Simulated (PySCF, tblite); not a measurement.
# C2H4F2: metal-cation adducts, part 2 of 3

tblite 0.8.0 and PySCF 2.14.0. Atoms count from 0. Earlier steps stand in the parts before.

## Step 10: Harmonic vibrations (C₂H₄AgF₂+): PBE0-D3(BJ)/def2-SVP

Job settings and geometry (Å):

```
{"job": {"xc": "PBE0", "basis": "def2-SVP", "d3": "d3bj", "grid": 2, "kind": "hessian"}, "charge": 1, "multiplicity": 1}
C     -0.785825    -0.305882    -0.300432
C      0.594256    -0.023042     0.165770
F      1.440507    -1.094823    -0.080282
F      1.181209     0.994940    -0.572600
H     -0.789005    -0.564693    -1.368562
H     -1.202817    -1.142154     0.277558
H     -1.415988     0.579274    -0.137897
H      0.700993     0.239788     1.228047
Ag     3.127981    -0.107169    -1.492757
```

Log:

```text
coarse grid: 39056 points
cycle   1  E = -422.4067477078  dE = -9.801e+00  |g| = 2.058e+00  |ddm| = 5.524e+00
cycle   2  E = -381.8743301508  dE =  4.053e+01  |g| = 7.368e+00  |ddm| = 1.889e+01
cycle   3  E = -424.4450499665  dE = -4.257e+01  |g| = 6.079e-01  |ddm| = 1.794e+01
cycle   4  E = -424.4512362797  dE = -6.186e-03  |g| = 6.089e-01  |ddm| = 8.490e-01
cycle   5  E = -424.5123846928  dE = -6.115e-02  |g| = 5.120e-02  |ddm| = 3.867e-01
cycle   6  E = -424.5129306158  dE = -5.459e-04  |g| = 2.303e-02  |ddm| = 4.027e-02
cycle   7  E = -424.5130708718  dE = -1.403e-04  |g| = 5.858e-03  |ddm| = 2.282e-02
cycle   8  E = -424.5130812606  dE = -1.039e-05  |g| = 1.584e-03  |ddm| = 8.743e-03
cycle   9  E = -424.5130815702  dE = -3.096e-07  |g| = 8.873e-04  |ddm| = 1.621e-03
final grid: 81552 points
cycle  10  E = -424.5129746157  dE = -6.490e-08  |g| = 1.295e-03  |ddm| = 1.676e-03
cycle  11  E = -424.5129742491  dE =  3.666e-07  |g| = 1.988e-03  |ddm| = 2.204e-03
cycle  12  E = -424.5129748934  dE = -6.443e-07  |g| = 7.143e-05  |ddm| = 1.323e-03
cycle  13  E = -424.5129748945  dE = -1.066e-09  |g| = 1.193e-05  |ddm| = 6.602e-05
cycle  14  E = -424.5129748945  dE = -3.467e-11  |g| = 2.823e-06  |ddm| = 1.266e-05
converged SCF energy = -424.5129748945

mode    cm-1
  1      63.9
  2     119.0
  3     178.4
  4     243.0
  5     378.7
  6     489.1
  7     596.9
  8     877.8
  9     901.4
 10    1094.5
 11    1135.1
 12    1169.4
 13    1351.6
 14    1377.8
 15    1432.9
 16    1446.5
 17    1464.9
 18    3084.1
 19    3168.1
 20    3198.2
 21    3199.1
ZPE 161.320  H(298)-E 180.518  G(298)-E 78.022 kJ/mol  S 343.77 J/(mol K)
```

Wall time 4.4 min (1 thread of Arm Neoverse N1, shared host); peak memory 1.5 GiB.

Zero-point energy 161.32 kJ/mol (xTB gave 152.62).

## Step 11: Single point (C₂H₄AgF₂+): wB97X-D3(BJ)/def2-TZVP

Geometry: PBE0-D3(BJ)/def2-SVP.

The job, as its differences from that of step 10:

```diff
@@ -1,2 +1,2 @@
-{"job": {"xc": "PBE0", "basis": "def2-SVP", "d3": "d3bj", "grid": 2, "kind": "hessian"}, "charge": 1, "multiplicity": 1}
+{"job": {"kind": "sp", "xc": "wB97X", "basis": "def2-TZVP", "d3": "d3bj", "grid": 2}, "charge": 1, "multiplicity": 1}
 C     -0.785825    -0.305882    -0.300432
```

Log:

```text
coarse grid: 39056 points
cycle   1  E = -422.5239781608  dE = -7.575e+00  |g| = 3.342e+00  |ddm| = 6.443e+00
cycle   2  E = -381.6356886825  dE =  4.089e+01  |g| = 8.386e+00  |ddm| = 1.548e+01
cycle   3  E = -423.6387253977  dE = -4.200e+01  |g| = 1.769e+00  |ddm| = 1.507e+01
cycle   4  E = -425.0861931455  dE = -1.447e+00  |g| = 1.025e+00  |ddm| = 4.418e+00
cycle   5  E = -425.2376672600  dE = -1.515e-01  |g| = 3.621e-01  |ddm| = 5.324e-01
cycle   6  E = -425.2586730196  dE = -2.101e-02  |g| = 1.809e-01  |ddm| = 2.224e-01
cycle   7  E = -425.2657362604  dE = -7.063e-03  |g| = 9.708e-02  |ddm| = 1.431e-01
cycle   8  E = -425.2677386071  dE = -2.002e-03  |g| = 1.548e-02  |ddm| = 9.774e-02
cycle   9  E = -425.2678126408  dE = -7.403e-05  |g| = 3.038e-03  |ddm| = 1.706e-02
cycle  10  E = -425.2678166157  dE = -3.975e-06  |g| = 1.008e-03  |ddm| = 4.174e-03
final grid: 81552 points
cycle  11  E = -425.2677532415  dE = -1.532e-06  |g| = 7.407e-04  |ddm| = 1.916e-03
cycle  12  E = -425.2677532977  dE = -5.626e-08  |g| = 5.947e-04  |ddm| = 6.567e-04
cycle  13  E = -425.2677533538  dE = -5.604e-08  |g| = 9.268e-05  |ddm| = 2.643e-04
cycle  14  E = -425.2677533559  dE = -2.162e-09  |g| = 4.643e-05  |ddm| = 8.895e-05
converged SCF energy = -425.2677533559
```

Wall time 18 s (1 thread of Arm Neoverse N1, shared host); peak memory 0.81 GiB.

## Step 12: Geometry optimisation with GFN2-xTB

This step treats C₂H₄F₂K+, `CC(F)F.[K+]`.

Job settings and geometry (Å):

```
{"job": {"kind": "relax", "xc": "GFN2-xTB", "basis": "xTB"}, "charge": 1, "multiplicity": 1}
C     -0.721000    -0.233400     0.100300
C      0.681700     0.212400    -0.060300
F      1.361800    -0.623800    -0.892800
F      0.748600     1.472200    -0.565300
H     -1.220900    -0.212400    -0.871800
H     -0.800400    -1.248700     0.502200
H     -1.274200     0.460700     0.767300
H      1.260200     0.209300     0.922800
K      3.238300    -1.700300    -2.552300
```

Log:

```text
step      E/eV     max force
  0    -425.21418    2.092
  1    -425.29372    0.592
  2    -425.30526    0.396
  3    -425.31305    0.265
  4    -425.31763    0.297
  5    -425.32269    0.250
  6    -425.32758    0.290
  7    -425.33498    0.388
  8    -425.34699    0.470
  9    -425.36263    0.535
 10    -425.37726    0.413
 11    -425.39260    0.359
 12    -425.40600    0.373
 13    -425.42020    0.466
 14    -425.43424    0.414
 15    -425.44115    0.192
 16    -425.44400    0.140
 17    -425.44702    0.179
 18    -425.45126    0.246
 19    -425.45690    0.269
 20    -425.46348    0.322
 21    -425.47088    0.329
 22    -425.47894    0.331
 23    -425.48922    0.319
 24    -425.50587    0.396
 25    -425.51718    0.587
 26    -425.53143    0.412
 27    -425.53702    0.361
 28    -425.55271    0.354
 29    -425.55912    0.205
 30    -425.56177    0.140
 31    -425.56350    0.103
 32    -425.56503    0.101
 33    -425.56645    0.118
 34    -425.56813    0.095
 35    -425.56908    0.077
 36    -425.56969    0.082
 37    -425.57021    0.084
 38    -425.57091    0.086
 39    -425.57191    0.092
 40    -425.57298    0.108
 41    -425.57394    0.119
 42    -425.57508    0.119
 43    -425.57717    0.154
 44    -425.58128    0.233
 45    -425.58650    0.270
 46    -425.59266    0.188
 47    -425.59613    0.171
 48    -425.59713    0.160
 49    -425.59835    0.072
 50    -425.59888    0.062
 51    -425.59912    0.057
 52    -425.59932    0.038
 53    -425.59943    0.026
 54    -425.59948    0.011
 55    -425.59949    0.007
```

The steps of the relaxation: (not every step is listed)

```csv
step,energy from step 0 (eV),largest force (eV/Å)
0,0.0000,2.0919
1,-0.0795,0.5921
2,-0.0911,0.3958
3,-0.0989,0.2648
4,-0.1035,0.2968
5,-0.1085,0.2505
6,-0.1134,0.2899
7,-0.1208,0.3885
8,-0.1328,0.4696
12,-0.1918,0.3734
16,-0.2298,0.1399
20,-0.2493,0.3222
24,-0.2917,0.3956
28,-0.3385,0.3536
32,-0.3508,0.1014
36,-0.3555,0.0822
40,-0.3588,0.1084
44,-0.3671,0.2332
48,-0.3829,0.1599
50,-0.3847,0.0623
51,-0.3849,0.0569
52,-0.3851,0.0377
53,-0.3852,0.0257
54,-0.3853,0.0108
55,-0.3853,0.0070
```

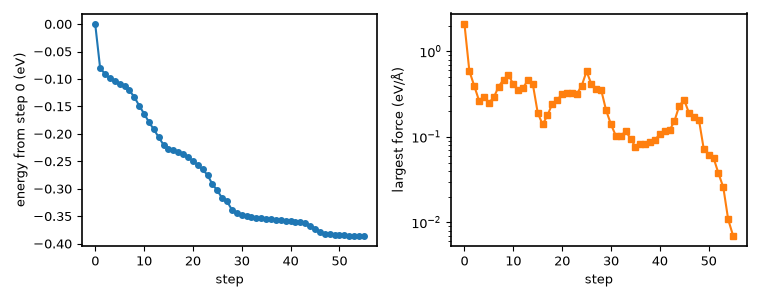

Energy and largest force along the relaxation.

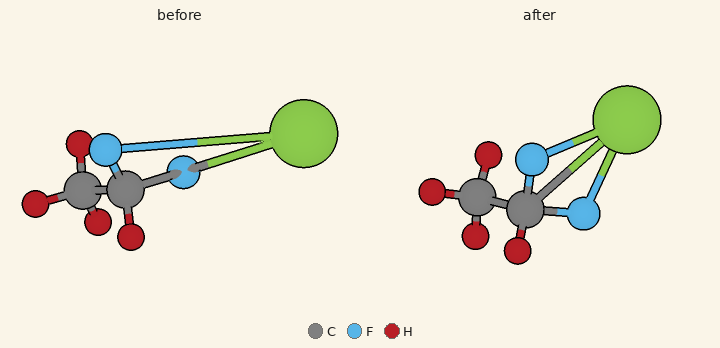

Before and after, at one scale.

Distances of close pairs at the start and the end, largest changes first:

```csv
bond,before (Å),after (Å),change (Å)
F3–K8,4.496,2.336,-2.159
C1–K8,4.050,2.926,-1.124
F2–K8,2.727,2.334,-0.393
C1–H7,1.141,1.097,-0.043
C0–H6,1.110,1.087,-0.023
C0–C1,1.481,1.498,+0.017
C1–F3,1.359,1.376,+0.017
C1–F2,1.362,1.376,+0.014
```

The next job starts from the end point, and lists it.

## Step 13: Infrared spectrum with GFN2-xTB

Job settings and geometry (Å):

```
{"job": {"kind": "ir", "xc": "GFN2-xTB", "basis": "xTB"}, "charge": 1, "multiplicity": 1}
C     -0.660776    -0.246543     0.004060
C      0.822156    -0.041412     0.049149
F      1.494207    -1.163916    -0.377387
F      1.227205     0.898313    -0.870612
H     -0.975476    -0.520440    -1.004751
H     -0.935114    -1.040005     0.694901
H     -1.163764     0.670137     0.301680
H      1.225676     0.244314     1.028669
K      2.239938    -0.464481    -2.475536
```

Log:

```text
mode    cm-1     km/mol
  1      57.6     16.04
  2     111.0      9.82
  3     136.4     14.10
  4     188.3      0.08
  5     353.9      0.73
  6     447.6     34.96
  7     534.0     12.96
  8     867.8    119.61
  9     879.1     21.77
 10    1059.4    136.01
 11    1082.9    125.97
 12    1110.1     31.80
 13    1218.7      7.98
 14    1261.4     19.51
 15    1384.8     53.10
 16    1428.4     16.12
 17    1436.1     18.80
 18    2912.3      1.62
 19    2994.3     15.04
 20    3053.3      0.34
 21    3055.2      1.28
ZPE 152.959  H(298)-E 172.985  G(298)-E 71.582 kJ/mol  S 340.11 J/(mol K)
```

The strongest bands and the atoms that carry them (share of the mass-weighted mode):

```csv
cm⁻¹,km/mol,atoms
448,35.0,"F2 27 %, F3 26 %, C0 20 %, C1 12 %"
868,119.6,"C1 34 %, F3 18 %, F2 17 %, H5 12 %"
879,21.8,"C0 21 %, F2 15 %, F3 14 %, C1 14 %"
1059,136.0,"C1 25 %, H5 21 %, H6 21 %, C0 16 %"
1083,126.0,"C1 40 %, H7 25 %"
1110,31.8,"C1 37 %, H4 32 %, C0 23 %"
1261,19.5,"H7 63 %, C1 26 %"
1385,53.1,"H5 29 %, H6 29 %, C0 22 %, H4 18 %"
```

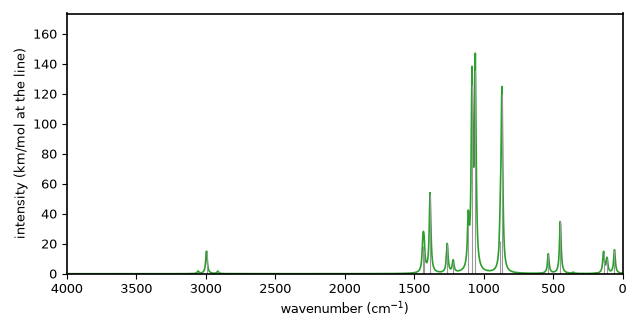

The infrared spectrum from these modes, unscaled. Lines are broadened to a width of 14 cm⁻¹ (Lorentzian).

## Step 14: Optimising the geometry at PBE0-D3(BJ)/def2-SVP

This step treats C2H4F2K+, `CC(F)F.[K+]`.

The job, as its differences from that of step 13:

```diff
@@ -1,2 +1,2 @@
-{"job": {"kind": "ir", "xc": "GFN2-xTB", "basis": "xTB"}, "charge": 1, "multiplicity": 1}
+{"job": {"xc": "PBE0", "basis": "def2-SVP", "d3": "d3bj", "grid": 1, "kind": "geom"}, "charge": 1, "multiplicity": 1}
 C     -0.660776    -0.246543     0.004060
```

Log:

```text
step   0  E = -877.33822319  max force = 0.032758
step   1  E = -877.34891153  max force = 0.005394
step   2  E = -877.34962881  max force = 0.003550
step   3  E = -877.34980790  max force = 0.001063
step   4  E = -877.34982216  max force = 0.000321
optimisation converged
```

Run time: 29 s. Hardware: 1 thread of Arm Neoverse N1, shared host; peak memory 0.42 GiB.

Along the way:

```csv
step,energy from step 0 (eV),largest force component (eV/Å)
0,0.0000,1.6845
1,-0.2908,0.2774
2,-0.3104,0.1825
3,-0.3152,0.0547
4,-0.3156,0.0165
```

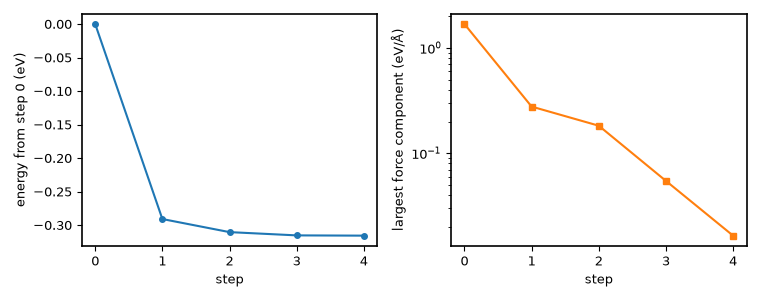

Energy and largest force along the relaxation.

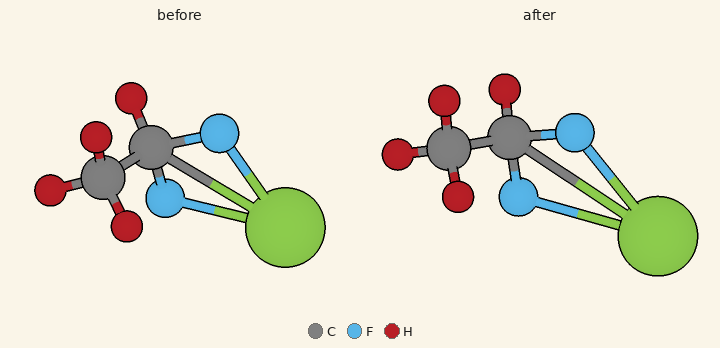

The geometry before (left) and after (right).

Distances of close pairs at the start and the end, largest changes first:

```csv
bond,before (Å),after (Å),change (Å)
C1–K8,2.926,3.320,+0.393
F3–K8,2.336,2.705,+0.368
F2–K8,2.334,2.686,+0.352
C0–H5,1.087,1.099,+0.011
C0–H6,1.087,1.098,+0.011
C0–C1,1.498,1.487,-0.010
C0–H4,1.092,1.099,+0.007
C1–H7,1.097,1.100,+0.003
```

The next job starts from the end point, and lists it.

```csv
at the end point,value
point group (found at 0.08 Å tolerance),Cs
"rotational constants (GHz, main isotopes)","8.461, 1.746, 1.569"
```

## Step 15: Harmonic vibrations (C₂H₄F₂K+): PBE0-D3(BJ)/def2-SVP

Job settings and geometry (Å):

```
{"job": {"xc": "PBE0", "basis": "def2-SVP", "d3": "d3bj", "grid": 2, "kind": "hessian"}, "charge": 1, "multiplicity": 1}
C     -0.618928    -0.183199     0.294327
C      0.814252    -0.074549    -0.088248
F      1.273681    -1.253601    -0.636473
F      0.998838     0.844377    -1.098864
H     -1.229474    -0.466998    -0.574316
H     -0.732277    -0.943718     1.079031
H     -0.971806     0.780310     0.686332
H      1.495598     0.195586     0.732550
K      2.246730    -0.561821    -3.043067
```

Log:

```text
coarse grid: 9240 points
cycle   1  E = -877.2461144207  dE =  4.817e-01  |g| = 6.527e-01  |ddm| = 2.811e+00
cycle   2  E = -877.1866499884  dE =  5.946e-02  |g| = 8.975e-01  |ddm| = 1.007e+00
cycle   3  E = -877.3211342650  dE = -1.345e-01  |g| = 5.243e-02  |ddm| = 5.979e-01
cycle   4  E = -877.3215975811  dE = -4.633e-04  |g| = 2.201e-02  |ddm| = 5.423e-02
cycle   5  E = -877.3217108754  dE = -1.133e-04  |g| = 2.175e-03  |ddm| = 1.978e-02
cycle   6  E = -877.3217118615  dE = -9.861e-07  |g| = 1.748e-04  |ddm| = 1.846e-03
final grid: 79792 points
cycle   7  E = -877.3498274378  dE = -6.179e-05  |g| = 6.036e-03  |ddm| = 1.849e-02
cycle   8  E = -877.3498237718  dE =  3.666e-06  |g| = 7.675e-03  |ddm| = 1.008e-02
cycle   9  E = -877.3498355223  dE = -1.175e-05  |g| = 6.742e-04  |ddm| = 5.403e-03
cycle  10  E = -877.3498355962  dE = -7.390e-08  |g| = 2.167e-04  |ddm| = 6.665e-04
cycle  11  E = -877.3498356053  dE = -9.101e-09  |g| = 2.609e-05  |ddm| = 1.685e-04
cycle  12  E = -877.3498356055  dE = -1.198e-10  |g| = 1.291e-05  |ddm| = 2.925e-05
cycle  13  E = -877.3498356055  dE = -3.251e-11  |g| = 2.265e-06  |ddm| = 1.063e-05
converged SCF energy = -877.3498356055

mode    cm-1
  1      66.0
  2      99.2
  3     150.4
  4     241.8
  5     380.6
  6     484.0
  7     586.5
  8     883.7
  9     927.7
 10    1121.0
 11    1150.0
 12    1171.0
 13    1368.1
 14    1378.6
 15    1436.4
 16    1450.8
 17    1466.2
 18    3084.5
 19    3151.7
 20    3196.7
 21    3199.2
ZPE 161.461  H(298)-E 180.866  G(298)-E 80.244 kJ/mol  S 337.49 J/(mol K)
```

It took 3.3 min on 1 thread of Arm Neoverse N1, shared host; peak memory 1.4 GiB.

Zero-point energy 161.46 kJ/mol (xTB gave 152.96).

## Step 16: Single point (C₂H₄F₂K+): wB97X-D3(BJ)/def2-TZVP

Geometry: PBE0-D3(BJ)/def2-SVP.

The job, as its differences from that of step 15:

```diff
@@ -1,2 +1,2 @@
-{"job": {"xc": "PBE0", "basis": "def2-SVP", "d3": "d3bj", "grid": 2, "kind": "hessian"}, "charge": 1, "multiplicity": 1}
+{"job": {"kind": "sp", "xc": "wB97X", "basis": "def2-TZVP", "d3": "d3bj", "grid": 2}, "charge": 1, "multiplicity": 1}
 C     -0.618928    -0.183199     0.294327
```

Log:

```text
coarse grid: 9240 points
cycle   1  E = -878.1626231893  dE =  5.992e-01  |g| = 7.508e-01  |ddm| = 2.013e+00
cycle   2  E = -878.1655557296  dE = -2.933e-03  |g| = 8.303e-01  |ddm| = 6.825e-01
cycle   3  E = -878.2631392620  dE = -9.758e-02  |g| = 4.813e-02  |ddm| = 3.122e-01
cycle   4  E = -878.2635627900  dE = -4.235e-04  |g| = 1.995e-02  |ddm| = 4.240e-02
cycle   5  E = -878.2636477907  dE = -8.500e-05  |g| = 3.049e-03  |ddm| = 2.024e-02
cycle   6  E = -878.2636508103  dE = -3.020e-06  |g| = 5.672e-04  |ddm| = 4.306e-03
final grid: 79792 points
cycle   7  E = -878.2619417743  dE = -1.157e-04  |g| = 5.997e-03  |ddm| = 2.673e-02
cycle   8  E = -878.2619432780  dE = -1.504e-06  |g| = 5.040e-03  |ddm| = 4.631e-03
cycle   9  E = -878.2619463909  dE = -3.113e-06  |g| = 6.835e-04  |ddm| = 2.054e-03
cycle  10  E = -878.2619464568  dE = -6.595e-08  |g| = 2.194e-04  |ddm| = 4.275e-04
cycle  11  E = -878.2619464679  dE = -1.111e-08  |g| = 2.795e-05  |ddm| = 1.468e-04
cycle  12  E = -878.2619464683  dE = -3.151e-10  |g| = 9.243e-06  |ddm| = 4.525e-05
converged SCF energy = -878.2619464683
```

Run time: 14 s. Hardware: 1 thread of Arm Neoverse N1, shared host; peak memory 0.77 GiB.

## Step 17: Optimising the geometry with GFN2-xTB

This step treats C2H4F2Li+, `CC(F)F.[Li+]`.

Job settings and geometry (Å):

```
{"job": {"kind": "relax", "xc": "GFN2-xTB", "basis": "xTB"}, "charge": 1, "multiplicity": 1}
C     -0.721000    -0.233400     0.100300
C      0.681700     0.212400    -0.060300
F      1.361800    -0.623800    -0.892800
F      0.748600     1.472200    -0.565300
H     -1.220900    -0.212400    -0.871800
H     -0.800400    -1.248700     0.502200
H     -1.274200     0.460700     0.767300
H      1.260200     0.209300     0.922800
Li     2.694600    -1.389500    -2.074900
```

Log:

```text
step      E/eV     max force
  0    -426.52750    2.736
  1    -426.67395    0.882
  2    -426.71035    0.563
  3    -426.73324    0.506
  4    -426.74614    0.450
  5    -426.75675    0.414
  6    -426.76684    0.424
  7    -426.77573    0.294
  8    -426.77905    0.243
  9    -426.78253    0.213
 10    -426.78571    0.174
 11    -426.78811    0.173
 12    -426.79130    0.191
 13    -426.79514    0.247
 14    -426.79941    0.210
 15    -426.80401    0.186
 16    -426.80951    0.215
 17    -426.81689    0.264
 18    -426.82805    0.363
 19    -426.83996    0.439
 20    -426.84973    0.358
 21    -426.85819    0.242
 22    -426.86550    0.309
 23    -426.87021    0.317
 24    -426.88141    0.363
 25    -426.89432    0.470
 26    -426.91421    0.510
 27    -426.92664    0.334
 28    -426.92799    0.361
 29    -426.93639    0.452
 30    -426.94569    0.212
 31    -426.95009    0.161
 32    -426.95474    0.104
 33    -426.95703    0.112
 34    -426.95902    0.118
 35    -426.96114    0.128
 36    -426.96476    0.127
 37    -426.96729    0.179
 38    -426.96932    0.201
 39    -426.97164    0.200
 40    -426.97498    0.179
 41    -426.97851    0.153
 42    -426.98166    0.194
 43    -426.98471    0.222
 44    -426.98794    0.209
 45    -426.99140    0.151
 46    -426.99433    0.138
 47    -426.99621    0.132
 48    -426.99773    0.104
 49    -426.99924    0.094
 50    -427.00041    0.064
 51    -427.00097    0.042
 52    -427.00119    0.041
 53    -427.00137    0.037
 54    -427.00171    0.048
 55    -427.00233    0.071
 56    -427.00326    0.096
 57    -427.00428    0.110
 58    -427.00521    0.111
 59    -427.00623    0.116
 60    -427.00744    0.110
 61    -427.00863    0.058
 62    -427.00954    0.046
 63    -427.01001    0.053
 64    -427.01018    0.045
 65    -427.01047    0.023
 66    -427.01056    0.011
 67    -427.01058    0.010
```

Step by step: (not every step is listed)

```csv
step,energy from step 0 (eV),largest force (eV/Å)
0,0.0000,2.7359
1,-0.1465,0.8817
2,-0.1829,0.5626
3,-0.2057,0.5059
4,-0.2186,0.4500
5,-0.2293,0.4143
6,-0.2393,0.4241
7,-0.2482,0.2945
8,-0.2516,0.2432
13,-0.2676,0.2472
18,-0.3006,0.3633
23,-0.3427,0.3168
28,-0.4005,0.3607
33,-0.4295,0.1125
38,-0.4418,0.2015
43,-0.4572,0.2215
48,-0.4702,0.1042
53,-0.4739,0.0367
58,-0.4777,0.1108
62,-0.4820,0.0460
63,-0.4825,0.0530
64,-0.4827,0.0448
65,-0.4830,0.0232
66,-0.4831,0.0114
67,-0.4831,0.0095
```

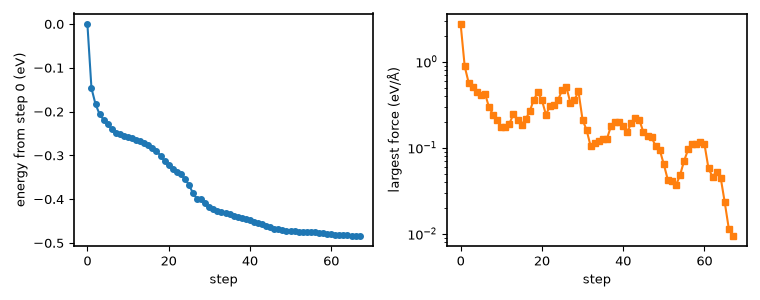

Energy and largest force along the relaxation.

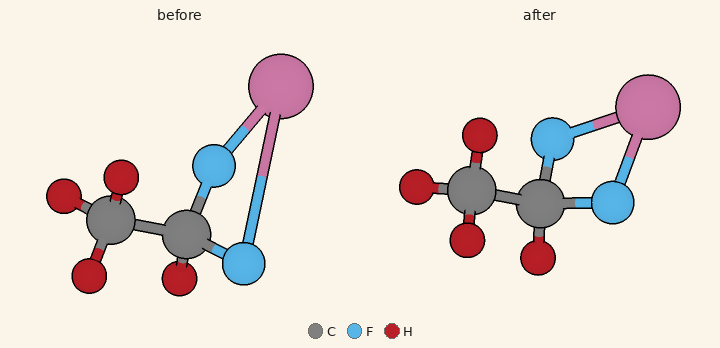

Before and after, at one scale.

Close pairs (by a distance rule), those that changed most:

```csv
bond,before (Å),after (Å),change (Å)
F3–Li8,3.776,1.861,-1.915
C1–Li8,3.267,2.427,-0.841
F2–Li8,1.939,1.860,-0.079
C1–H7,1.141,1.097,-0.044
C1–F3,1.359,1.387,+0.028
C1–F2,1.362,1.387,+0.025
C0–H6,1.110,1.088,-0.022
C0–C1,1.481,1.493,+0.013
```

The final coordinates are the input of the step that follows.

(Part 2 of 3 ends here.)
